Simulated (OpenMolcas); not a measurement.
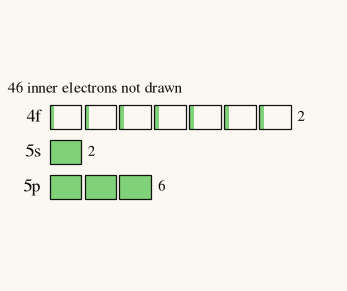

The outer shells of the leading configuration of the lowest level: a box for each of the 2l + 1 orbitals, shaded by the share of the shell that is filled, with the electron count at the right.

## Run report: Pr³⁺ complex, multiconfigurational calculation (part 1 of 2)

System: Pr³⁺ with 6 ligands (Br; octahedron, 2.978 Å), embedded in Cs2NaYBr6 by model potentials and point charges, whose field is part of the energies.
Method: state-averaged CASSCF, active space 2 electrons in the shell 4f, basis ANO-RCC-VDZP on the metal and ANO-RCC-VDZP on the ligands, DKH2 scalar Hamiltonian, spin-orbit coupling by RASSI with atomic mean-field integrals (OpenMolcas).

Input:
```
&GATEWAY
Basis set
Pr.ANO-RCC-VDZP.
Pr1 0.0 0.0 0.0 Angstrom
End of basis
Basis set
Br.ANO-RCC-VDZP.
L1 2.978000 0.000000 0.000000 Angstrom
L2 0.000000 2.978000 0.000000 Angstrom
L3 0.000000 0.000000 2.978000 Angstrom
End of basis
Basis set
Na.EMB-AIMP.Al-Abdalla.7s4p.1s1p.ECP.Cs2NaYBr6.
PseudoCharge
* 3 symmetry-unique lattice sites within 7.6 angstrom
End of basis
Basis set
Cs.EMB-AIMP.Al-Abdalla.0s.0s.ECP.Cs2NaYBr6.
PseudoCharge
* 4 symmetry-unique lattice sites within 7.6 angstrom
End of basis
Basis set
Br.EMB-AIMP.Al-Abdalla.0s.0s.ECP.Cs2NaYBr6.
PseudoCharge
* 12 symmetry-unique lattice sites within 7.6 angstrom
End of basis
Symmetry
XYZ
AngMom=0.0 0.0 0.0
AMFI
RICD
XField
1570 Angstrom 0
* Evjen-weighted lattice charges
&SEWARD
&RASSCF
FileOrb=start.orb
Symmetry=1
Spin=3
nActEl=2 0 0
Inactive=69 66
Ras2=0 7
CIRoot=21 21 1
SDav=21
CIMx=300
Iter=150 100
PrWF=0.3
OrbListing=Nothing
MaxOrb=1
LevShft=1.0
>>> COPY $Project.JobIph JOB001
&RASSCF
FileOrb=start.orb
Symmetry=1
Spin=1
nActEl=2 0 0
Inactive=69 66
Ras2=0 7
CIRoot=28 28 1
SDav=28
CIMx=300
Iter=150 100
PrWF=0.3
OrbListing=Nothing
MaxOrb=0
CIOnly
LevShft=1.0
>>> COPY $Project.JobIph JOB002
&RASSI
NrOfJobIphs=2 21 27
1 2 3 4 5 6 7 8 9 10 11 12 13 14 15 16 17 18 19 20 21
1 2 3 4 5 6 7 8 9 10 11 12 13 14 15 16 17 18 19 20 21 22 23 24 25 26 27
IphNames
JOB001
JOB002
EJob
SpinOrbit
DIPRint=1.0
SOCoupling=1000.0
Subsets=2
Property=9
'ANGMOM' 1 'ANGMOM' 2 'ANGMOM' 3 'MLTPL  1' 1 'MLTPL  1' 2 'MLTPL  1' 3
'AMFI' 1 'AMFI' 2 'AMFI' 3
SOProperty=3
'ANGMOM' 1 'ANGMOM' 2 'ANGMOM' 3
```

The file start.orb holds starting orbitals from an earlier step. A driver script formed the levels outside the program, from RASSI's spin-orbit matrix and the active-space energies, averaged over the components of each term or state.

Hardware: 1 thread of Arm Neoverse V1, 24 GiB of memory available, shared host.

Run as:
```bash
OMP_NUM_THREADS=1 MOLCAS_MEM=2457 MOLCAS_PROJECT=a pymolcas a.inp > a.log  # once for each step of the input, in one work folder
```

The program's output (extracts):
```
--- SEWARD ---
Basis set label: PR.ANO-RCC...7S6P4D2F1G.

      Electronic valence basis set:
      ------------------
      Associated Effective Charge  59.000000 au
      Associated Actual Charge     59.000000 au
      Nuclear Model: Point charge

      Shell  nPrim  nBasis  Cartesian Spherical Contaminant
         s      25       7        X
         p      22       6        X
         d      15       4                 X
         f      11       2                 X
         g       4       1                 X
                  Relativistic Douglas-Kroll-Hess integrals:
                    - DKH order of Hamiltonian: 2
                    - DKH order of Properties : 0
                  Atomic mean-field integrals
--- RASSCF ---
Wave function specifications:
      -----------------------------

      Number of closed shell electrons         270
      Number of electrons in active shells       2
      Max number of holes in RAS1 space          0
      Max nr of electrons in RAS3 space          0
      Number of inactive orbitals              135
      Number of active orbitals                  7
      Number of secondary orbitals             112
      Spin quantum number                      1.0
      State symmetry                             1
Orbital specifications:
      -----------------------

      Symmetry species                           1   2
                                                ag  au
      Frozen orbitals                            0   0
      Inactive orbitals                         69  66
      Active orbitals                            0   7
      RAS1 orbitals                              0   0
      RAS2 orbitals                              0   7
      RAS3 orbitals                              0   0
      Secondary orbitals                        60  52
      Deleted orbitals                           0   0
      Number of basis functions                129 125
      Number of CSFs                            21
      Number of root(s) required                21
      Iter CI   SX   CI       RASSCF       Energy    max ROT     max BLB   max BLB  Level Ln srch  Step   QN
          iter iter root      energy       change     param      element    value   shift minimum  type update
 Nr of preliminary CI iterations:   1
      Total energies have been shifted. Add               -24000.00 au
        1   1   16    0  -856.38956303    0.00E+00   6.75E-02   61 122 2 -2.66E-01*  0.81   0.00    SX    NO
        2   1   16    0  -856.77001313   -3.80E-01* -5.10E-02   64  72 1  1.35E-01*  0.73   0.00    SX    NO
        3   1   14    0  -856.85602805   -8.60E-02*  2.88E-02   64  72 1  7.97E-02*  0.78   0.00    SX    NO
        4   1   14    0  -856.87790068   -2.19E-02* -1.68E-02   64  72 1  4.76E-02*  0.80   0.00    SX    NO
        5   1   13    0  -856.88516872   -7.27E-03*  2.18E-02   64  72 1  2.92E-02*  0.82   2.45    LS   YES
        6   1   13    0  -856.88912691   -3.96E-03* -4.02E-03   10  81 2 -5.68E-03*  0.83   1.12    QN   YES
        7   1   12    0  -856.88960005   -4.73E-04*  2.67E-03   22  90 1  2.65E-03*  0.83   1.67    LS   YES
        8   1   11    0  -856.88969134   -9.13E-05* -7.64E-04   55  72 1  1.72E-03*  0.83   1.02    QN   YES
        9   1   10    0  -856.88973855   -4.72E-05* -3.26E-04   22  84 1 -7.91E-04*  0.83   1.43    LS   YES
       10   1   10    0  -856.88974314   -4.59E-06* -3.06E-04   64  72 1  5.86E-04*  0.83   1.00    QN   YES
       11   1   10    0  -856.88974818   -5.04E-06* -2.31E-04   22  84 1 -3.15E-04*  0.83   1.76    LS   YES
       12   1    9    0  -856.88974929   -1.11E-06* -9.85E-05   14  89 1 -3.05E-04*  0.83   0.99    QN   YES
       13   1    8    0  -856.88974976   -4.67E-07*  6.58E-05   22  84 1 -1.31E-04*  0.83   1.67    LS   YES
       14   1    8    0  -856.88974984   -8.22E-08*  3.34E-05    7  84 2 -1.52E-04*  0.83   1.01    QN   YES
       15   1    7    0  -856.88974990   -5.62E-08*  2.37E-05   25  70 1 -3.13E-05   0.83   1.45    QN   YES
       16   1    6    0  -856.88974991   -1.52E-08*  3.56E-05    8  85 2  1.55E-05   0.83   2.50    LS   YES
       17   1    7    0  -856.88974989    1.94E-08*  2.14E-05    8  85 2  7.49E-05   0.83   0.14    LS   YES
       18   1    7    0  -856.88974992   -2.13E-08* -7.92E-06    8  85 2  3.92E-05   0.83   1.15    QN   YES
       19   1    6    0  -856.88974992   -3.19E-09   4.97E-06    7  84 2  9.52E-06   0.83   2.50    QN   YES
      Convergence after 19 iterations
       20   1    6    0  -856.88974992    3.09E-09   4.97E-06   46  71 1 -4.82E-06   0.83   2.50    QN   YES
      Natural orbitals and occupation numbers for root  1
      sym 2:   0.051918   0.315179   0.632903  -0.000000   0.632903   0.315179   0.051918
      Natural orbitals and occupation numbers for root  2
      sym 2:  -0.000000   0.311759   0.053760   0.053760   0.634481   0.634481   0.311759
      Natural orbitals and occupation numbers for root  3
      sym 2:   0.051666   0.315651   0.632683   0.051666   0.315651   0.632683   0.000000
::    RASSCF root number  1 Total energy: -24856.91760783
::    RASSCF root number  2 Total energy: -24856.91760783
::    RASSCF root number  3 Total energy: -24856.91760783
::    RASSCF root number  4 Total energy: -24856.91656562
::    RASSCF root number  5 Total energy: -24856.91656562
::    RASSCF root number  6 Total energy: -24856.91656562
::    RASSCF root number  7 Total energy: -24856.91616283
::    RASSCF root number  8 Total energy: -24856.91616283
::    RASSCF root number  9 Total energy: -24856.91589337
::    RASSCF root number 10 Total energy: -24856.91589337
::    RASSCF root number 11 Total energy: -24856.91589337
::    RASSCF root number 12 Total energy: -24856.89025192
::    RASSCF root number 13 Total energy: -24856.89025192
::    RASSCF root number 14 Total energy: -24856.89025192
::    RASSCF root number 15 Total energy: -24856.88947061
::    RASSCF root number 16 Total energy: -24856.88947061
::    RASSCF root number 17 Total energy: -24856.88947061
::    RASSCF root number 18 Total energy: -24856.88893601
::    RASSCF root number 19 Total energy: -24856.79137284
::    RASSCF root number 20 Total energy: -24856.79137284
::    RASSCF root number 21 Total energy: -24856.79137284
--- RASSCF ---
Wave function specifications:
      -----------------------------

      Number of closed shell electrons         270
      Number of electrons in active shells       2
      Max number of holes in RAS1 space          0
      Max nr of electrons in RAS3 space          0
      Number of inactive orbitals              135
      Number of active orbitals                  7
      Number of secondary orbitals             112
      Spin quantum number                      0.0
      State symmetry                             1
Orbital specifications:
      -----------------------

      Symmetry species                           1   2
                                                ag  au
      Frozen orbitals                            0   0
      Inactive orbitals                         69  66
      Active orbitals                            0   7
      RAS1 orbitals                              0   0
      RAS2 orbitals                              0   7
      RAS3 orbitals                              0   0
      Secondary orbitals                        60  52
      Deleted orbitals                           0   0
      Number of basis functions                129 125
      Number of CSFs                            28
      Number of root(s) required                28
      Iter CI   SX   CI       RASSCF       Energy    max ROT     max BLB   max BLB  Level Ln srch  Step   QN
          iter iter root      energy       change     param      element    value   shift minimum  type update
 Nr of preliminary CI iterations:   1
        1   1    0    0-24856.82670599    0.00E+00   0.00E+00   70  77 2 -5.23E-03*  0.00   0.00    SX    NO
      Natural orbitals and occupation numbers for root  1
      sym 2:   0.063429   0.000000   0.913830   0.033084   0.715259   0.152086   0.122311
      Natural orbitals and occupation numbers for root  2
      sym 2:   0.218411   0.000000   0.077965   0.174401   0.417798   1.062419   0.049006
      Natural orbitals and occupation numbers for root  3
      sym 2:   0.262243   0.496018  -0.000000   0.241739   0.496018   0.241739   0.262243
::    RASSCF root number  1 Total energy: -24856.88665542
::    RASSCF root number  2 Total energy: -24856.88665542
::    RASSCF root number  3 Total energy: -24856.88634953
::    RASSCF root number  4 Total energy: -24856.88634953
::    RASSCF root number  5 Total energy: -24856.88634953
::    RASSCF root number  6 Total energy: -24856.88594115
::    RASSCF root number  7 Total energy: -24856.88548686
::    RASSCF root number  8 Total energy: -24856.88548686
::    RASSCF root number  9 Total energy: -24856.88548686
::    RASSCF root number 10 Total energy: -24856.82268310
::    RASSCF root number 11 Total energy: -24856.82268310
::    RASSCF root number 12 Total energy: -24856.82268310
::    RASSCF root number 13 Total energy: -24856.82113698
::    RASSCF root number 14 Total energy: -24856.82113698
::    RASSCF root number 15 Total energy: -24856.80297622
::    RASSCF root number 16 Total energy: -24856.80273962
::    RASSCF root number 17 Total energy: -24856.80273962
::    RASSCF root number 18 Total energy: -24856.80273962
::    RASSCF root number 19 Total energy: -24856.80244495
::    RASSCF root number 20 Total energy: -24856.80244495
::    RASSCF root number 21 Total energy: -24856.80244495
::    RASSCF root number 22 Total energy: -24856.80159385
::    RASSCF root number 23 Total energy: -24856.80106808
::    RASSCF root number 24 Total energy: -24856.80106808
::    RASSCF root number 25 Total energy: -24856.80106808
::    RASSCF root number 26 Total energy: -24856.80090202
::    RASSCF root number 27 Total energy: -24856.80090202
::    RASSCF root number 28 Total energy: -24856.63755561
```

(Continued in part 2.) Outcome of the run: converged.

The OpenMolcas run behind this (15 atoms in its input) took 1.8 min on one thread of Arm Neoverse V1. The machine was shared with other jobs.
